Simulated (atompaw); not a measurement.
**Ra: pseudopotential generation**

- system: radium (Ra, Z = 88), core [Xe] 4f14 5d10 6s2, reference valence 6p6 6d0 7s1.75 7p0.25, valence charge 8.
- method: PAW (atompaw) potential, PBE, scalar-relativistic, made with atompaw 4.2.0.5

**What the run reported**

- outcome: ended with an error
- hardware: 1 CPU thread, shared host
- wall time: 9.3 s

**What went wrong**

The generator stopped with the message “atompaw: The overlap operator has at least one negative eigenvalue!”. In words: the overlap operator built from these waves and projectors is not positive definite.

**Input**
```
Ra 88
GGA-PBE scalarrelativistic loggrid 2001 logderivrange -3 5 201
7 7 6 4 0 0
7 0 1.75
7 1 0.25
6 2 0
0 0 0
c
c
c
c
c
c
v
c
c
c
c
v
v
c
c
c
v
c
2
3.00 2.40 2.45 1.85
y
4.35
n
n
y
0.45
n
custom rrkj gramschmidtortho besselshape
3 -0.5 vpsmatchnc
2.95
3.00
2.25
3.00
3.00
3.00
```

The lines that ask for output files, and the closing END, are left off the end of the input.

Run as:
```bash
atompaw < Ra.input > Ra.log
```

**Output**
```
 Completed calculations for Ra (AE)

 Exchange-correlation type: GGA, Perdew-Burke-Ernzerhof

 Radial integration grid is logarithmic
 r0 =   7.8597703E-05 h =   6.9165979E-03   n =      2001 rmax =   8.0000000E+01

 Scalar relativistic calculation

 AEatom converged in  37 iterations
   nz     =  88.00
   delta  =       6.498858163598E-14

 All Electron Orbital energies:
  n  l      occupancy      energy
  1  0      2.0000000E+00 -7.6618295E+03
  2  0      2.0000000E+00 -1.4080721E+03
  3  0      2.0000000E+00 -3.4929782E+02
  4  0      2.0000000E+00 -8.5719173E+01
  5  0      2.0000000E+00 -1.7846868E+01
  6  0      2.0000000E+00 -2.5965377E+00
  7  0      1.7500000E+00 -2.5597592E-01
  2  1      6.0000000E+00 -1.1857981E+03
  3  1      6.0000000E+00 -2.8688642E+02
  4  1      6.0000000E+00 -6.5308913E+01
  5  1      6.0000000E+00 -1.1758650E+01
  6  1      6.0000000E+00 -1.2443406E+00
  7  1      2.5000000E-01 -8.6473831E-02
  3  2      1.0000000E+01 -2.2917522E+02
  4  2      1.0000000E+01 -4.3560663E+01
  5  2      1.0000000E+01 -5.1129949E+00
  6  2      0.0000000E+00 -1.1381520E-01
  4  3      1.4000000E+01 -2.0055476E+01

 Total energy
   Total                    :   -49948.58296414864162

 ---
 Completed calculations for Ra (SC)

 Exchange-correlation type: GGA, Perdew-Burke-Ernzerhof

 Radial integration grid is logarithmic
 r0 =   7.8597703E-05 h =   6.9165979E-03   n =      2001 rmax =   8.0000000E+01

 Scalar relativistic calculation

 SCatom converged in   4 iterations
   nz     =  88.00
   delta  =       3.045530051186E-14

 Valence Electron Orbital energies:
  n  l      occupancy      energy
   7  0      1.7500000E+00 -2.5597592E-01
   6  1      6.0000000E+00 -1.2443406E+00
   7  1      2.5000000E-01 -8.6473839E-02
   6  2      0.0000000E+00 -1.1381520E-01

 Total energy
   Total                    :   -49948.58296413712378
   Valence                  :     -893.56543716545957

 PAW parameters:
       lmax =            2
         rc =    3.0148020275862750
        irc =         1527
   rc_shape =    2.4162012504712167
    rc_vloc =    2.4668623444257300
    rc_core =    1.8577314237711846
   Vloc: VPS match (norm-conservation) with l= 3;e=  -5.0000E-01
   Projector type: RRKJ pseudization + Gram-Schmidt ortho.
   Bessel compensation charge shape zeroed at   2.4162E+00

 Number of basis functions     6
 No.   n  nodes  l      Energy         Cp coeff         Occ
  1    7    6    0   -0.2559759E+00  0.1000000E+01  0.1750000E+01
  2  999    7    0    0.4350000E+01  0.9349403E-01  0.0000000E+00
  3    6    4    1   -0.1244341E+01  0.1000000E+01  0.6000000E+01
  4    7    5    1   -0.8647384E-01 -0.3369581E-01  0.2500000E+00
  5    6    3    2   -0.1138152E+00  0.1000000E+01  0.0000000E+00
  6  999    4    2    0.4500000E+00  0.7875590E-02  0.0000000E+00

 Eigenvalues of overlap operator (in the basis of projectors):
    1       -4.99832732E-01
    2        4.41856280E-03
    3        7.11195996E-02
    4        1.61420071E-01
    5        4.04755235E+00
    6        1.37662528E+01

The overlap operator has at least one negative eigenvalue!
It might be not positive definite...
Program is stopping.
This probably means that your projectors are too similar
or that your PAW basis is incomplete.
Advice: try to change your input parameters (f.i. : reference energies).
```

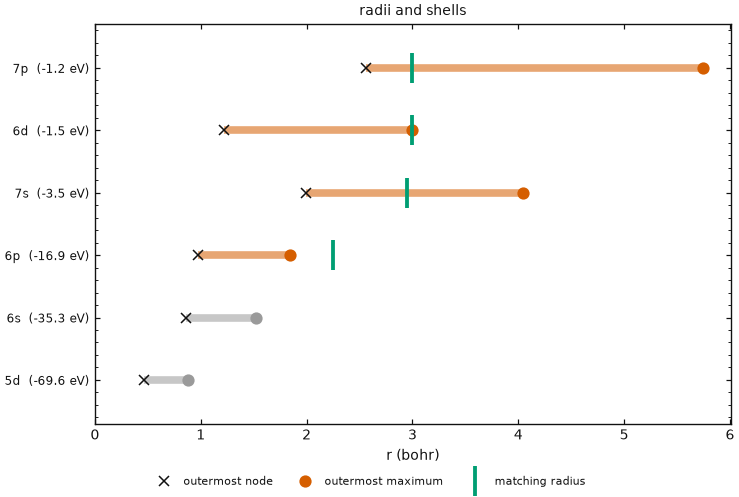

**Figure 1.** Outer shells of the all-electron reference atom: each bar runs from the outermost node (or the nucleus) to the outermost maximum of u(r); the tick is the radius chosen for the pseudo-wave. Shells without a tick have no pseudo-wave of their own. Levels, nodes and maxima are from ld1.x, scalar-relativistic.

- Radii against the shells: 6p: 2.25 bohr, outside the maximum; 7s: 2.95 bohr, between node and maximum; 6d: 3.00 bohr, outside the maximum; 7p: 3.00 bohr, between node and maximum.
